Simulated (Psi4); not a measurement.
# C3H7F (SMILES CC(C)F): TPSS/cc-pVDZ

Aim: the energy change on altering one bond length of C3H7F at TPSS/cc-pVDZ, from 2 runs. 

Program for the calculation: Psi4 1.11.

## 1. The molecule

C3H7F has 11 atoms, charge 0, and is taken as a singlet. SMILES: `CC(C)F`. The shape is that of a PBE0-D4/def2-TZVP optimisation.

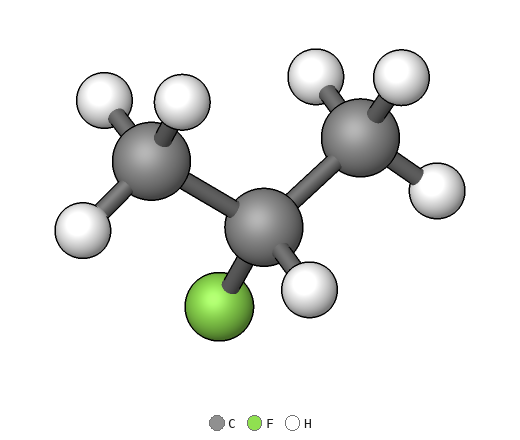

The structure, seen from a chosen angle (carbon grey, fluorine green, hydrogen white).

## 2. A single-point energy at TPSS/cc-pVDZ

job.json reads:

```json
{
  "schema_name": "qcschema_input",
  "schema_version": 1,
  "molecule": {
    "schema_name": "qcschema_molecule",
    "schema_version": 2,
    "symbols": ["C", "C", "C", "F", "H", "H", "H", "H", "H", "H", "H"],
    "geometry": [-0.44314078, 1.97495277, -1.32847747, -0.90631265, -0.57939003, -0.15363473, 1.18372444, -1.44790816, 1.5773544, -1.16048081, -2.34779574, -2.09457244, -1.96890565, 2.46306903, -2.62671931, -0.34128454, 3.42815216, 0.13417055, 1.33735918, 1.9726851, -2.37349601, -2.71478055, -0.58052387, 0.85736874, 2.98293269, -1.49042699, 0.565784, 0.78858271, -3.33857914, 2.2990408, 1.36589404, -0.16176056, 3.18192085],
    "molecular_charge": 0,
    "molecular_multiplicity": 1,
    "fix_symmetry": "c1"
  },
  "driver": "energy",
  "model": {
    "method": "tpss",
    "basis": "cc-pVDZ"
  },
  "keywords": {
    "puream": true,
    "e_convergence": 1e-09,
    "d_convergence": 1e-08,
    "scf_type": "pk",
    "dft_radial_points": 99,
    "dft_spherical_points": 590,
    "scf_properties": ["MAYER_INDICES", "QUADRUPOLE", "WIBERG_LOWDIN_INDICES"]
  }
}
```

Run with:

```
$ psi4 --qcschema job.json -n 1 --memory 1600MB
```

stdout:

```text
[...]
  Running in c1 symmetry.
[...]
  Nuclear repulsion =  133.058599243021121
[...]
  Multiplicity = 1
[...]
  Nalpha       = 17
  Nbeta        = 17
[...]
    Number of basis functions: 91
[...]
   @RKS iter   1:  -218.01298448735346   -1.49286e-01   9.51187e-03 DIIS/ADIIS
[...]
   @RKS iter  11:  -218.41445862704839   -6.42331e-12   5.65514e-09 DIIS
[...]
    Orbital Energies [Eh]
    ---------------------
    Doubly Occupied:
       1A    -24.385678     2A    -10.065007     3A     -9.995280
       4A     -9.995265     5A     -1.093821     6A     -0.728871
       7A     -0.645902     8A     -0.542442     9A     -0.449759
      10A     -0.418861    11A     -0.402733    12A     -0.355483
      13A     -0.355254    14A     -0.339843    15A     -0.329849
      16A     -0.271814    17A     -0.269702
[...]
  @RKS Final Energy:  -218.41445862704839
   => Energetics <=
    Nuclear Repulsion Energy =            133.0585992430211206
    One-Electron Energy =                -561.4669887356217259
    Two-Electron Energy =                 239.4442687635618654
    DFT Exchange-Correlation Energy =     -29.4503378980096677
    Empirical Dispersion Energy =           0.0000000000000000
    VV10 Nonlocal Energy =                  0.0000000000000000
    Total Energy =                       -218.4144586270483899
[...]
 Multipole Moments:
 ------------------------------------------------------------------------------------
     Multipole            Electronic (a.u.)      Nuclear  (a.u.)        Total (a.u.)
 ------------------------------------------------------------------------------------
 L = 1.  Multiply by 2.5417464519 to convert [e a0] to [Debye]
 Dipole X            :         -2.2814597            2.3802645            0.0988048
 Dipole Y            :         -3.9257797            4.3660588            0.4402792
 Dipole Z            :         -3.3469038            3.8102795            0.4633757
 Magnitude           :                                                    0.6467806
 L = 2.  Multiply by 1.3450342976 to convert [e a0^2] to [Debye ang]
 Quadrupole XX       :        -66.8947889           48.4033496          -18.4914393
 Quadrupole XY       :          1.8776309           -2.2886398           -0.4110090
[...]
```

The result, in JSON:

```text
{
 "driver": "energy",
 "model": {
  "method": "tpss",
  "basis": "cc-pVDZ"
 },
 "success": true,
 "return_result": -218.4144586270484,
 "properties": {
  "calcinfo_nbasis": 91,
  "calcinfo_nmo": 91,
  "calcinfo_nalpha": 17,
  "calcinfo_nbeta": 17,
  "calcinfo_natom": 11,
  "nuclear_repulsion_energy": 133.05859924302112,
  "return_energy": -218.4144586270484,
  "scf_one_electron_energy": -561.4669887356217,
  "scf_two_electron_energy": 239.44426876356187,
  "scf_xc_energy": -29.450337898009668,
  "scf_dipole_moment": [0.09880477440685809, 0.4402791766099794, 0.4633757072409006],
  "scf_total_energy": -218.4144586270484,
  "scf_iterations": 11
 }
}
```

Run time: 38 s. Hardware: 1 thread of AMD EPYC 9R45 (Zen 5), shared host; peak memory 1 GiB.

## 3. The distorted shape: energy and gradient at TPSS/cc-pVDZ

job.in reads:

```
memory 1.6 GB

molecule molecule1 {
  C     -0.71026112     1.97529292    -1.17169823
  C     -1.17343300    -0.57904988     0.00314450
  C      0.91660410    -1.44756801     1.73413363
  F     -1.42760116    -2.34745559    -1.93779320
  H     -2.23602600     2.46340918    -2.46994008
  H     -0.60840488     3.42849231     0.29094979
  H      1.33735918     1.97268510    -2.37349601
  H     -2.98190090    -0.58018371     1.01414798
  H      2.71581234    -1.49008684     0.72256324
  H      0.52146237    -3.33823899     2.45582004
  H      1.09877370    -0.16142041     3.33870009
  units bohr
  symmetry c1
}

set globals {
  basis                cc-pVDZ
  puream               true
  e_convergence        1e-09
  d_convergence        1e-08
  scf_type             pk
  dft_radial_points    99
  dft_spherical_points 590
}

result = gradient('tpss')
print_variables()
```

Run with:

```
$ psi4 job.in job.out -n 1
```

job.out:

```text
[...]
  Running in c1 symmetry.
[...]
  Nuclear repulsion =  132.459215818418869
[...]
  Multiplicity = 1
[...]
  Nalpha       = 17
  Nbeta        = 17
[...]
    Number of basis functions: 91
[...]
   @RKS iter   1:  -218.00414972469792   -1.81751e-01   9.43651e-03 ADIIS/DIIS
[...]
   @RKS iter  12:  -218.40439211442722   -1.25056e-12   2.83065e-09 DIIS
[...]
    Orbital Energies [Eh]
    ---------------------
    Doubly Occupied:
       1A    -24.386304     2A    -10.067161     3A    -10.010243
       4A     -9.995669     5A     -1.094449     6A     -0.727810
       7A     -0.642125     8A     -0.539536     9A     -0.449259
      10A     -0.419993    11A     -0.402322    12A     -0.356317
      13A     -0.349385    14A     -0.332482    15A     -0.327671
      16A     -0.272842    17A     -0.270387
[...]
  @RKS Final Energy:  -218.40439211442722
   => Energetics <=
    Nuclear Repulsion Energy =            132.4592158184188690
    One-Electron Energy =                -560.2868719565494757
    Two-Electron Energy =                 238.8211619778781198
    DFT Exchange-Correlation Energy =     -29.3978979541747591
    Empirical Dispersion Energy =           0.0000000000000000
    VV10 Nonlocal Energy =                  0.0000000000000000
    Total Energy =                       -218.4043921144272247
[...]
 Multipole Moments:
 ------------------------------------------------------------------------------------
     Multipole            Electronic (a.u.)      Nuclear  (a.u.)        Total (a.u.)
 ------------------------------------------------------------------------------------
 L = 1.  Multiply by 2.5417464519 to convert [e a0] to [Debye]
 Dipole X            :         -2.4451797            2.4998797            0.0547000
 Dipole Y            :         -3.9371580            4.3659065            0.4287485
 Dipole Z            :         -3.2463372            3.7400744            0.4937373
 Magnitude           :                                                    0.6561965
[...]
  -Total Gradient:
     Atom            X                  Y                   Z
    ------   -----------------  -----------------  -----------------
       1       -0.052326746192    -0.000217187093     0.030143801355
       2       -0.003610558669    -0.003305027236    -0.001861474602
       3       -0.000375588264     0.000235432821    -0.001622007694
       4        0.001697324358     0.010828774491     0.011449814463
       5        0.003574402654    -0.001902569153     0.007159872080
       6       -0.002974622241    -0.006528025719    -0.004417931353
       7        0.053285772018    -0.000551787085    -0.030928550416
       8        0.007223979105    -0.001527552035    -0.004420382254
       9       -0.006919647994     0.000281915547     0.004004760606
      10        0.001528963501     0.007530662363    -0.002829640105
      11       -0.001123584383    -0.004859095585    -0.006684879953
[...]
```

Wall time 47 s (1 thread of AMD EPYC 9R45 (Zen 5), shared host); peak memory 1 GiB.

## 4. Summary of results

At TPSS/cc-pVDZ:

| quantity | value |
| --- | --- |
| first shape: total energy | -218.41446 Eh |
| first shape: dipole moment | 1.64 D |
| first shape: HOMO energy | -7.34 eV |
| first shape: LUMO energy | 1.40 eV |
| first shape: HOMO–LUMO gap | 8.74 eV |
| distorted shape: total energy | -218.40439 Eh |
| distorted shape: dipole moment | 1.67 D |
| distorted shape: HOMO energy | -7.36 eV |
| distorted shape: LUMO energy | 1.30 eV |
| distorted shape: HOMO–LUMO gap | 8.66 eV |
| distorted shape: largest force on an atom | 3.168 eV/Å |
| energy change with the C1–H7 bond stretched from 1.092 to 1.256 Å | 0.274 eV |

With the C1–H7 bond stretched from 1.092 to 1.256 Å the energy rises by 0.27 eV (26.4 kJ/mol). The first shape isn't relaxed at this level, so the change isn't measured from a minimum.
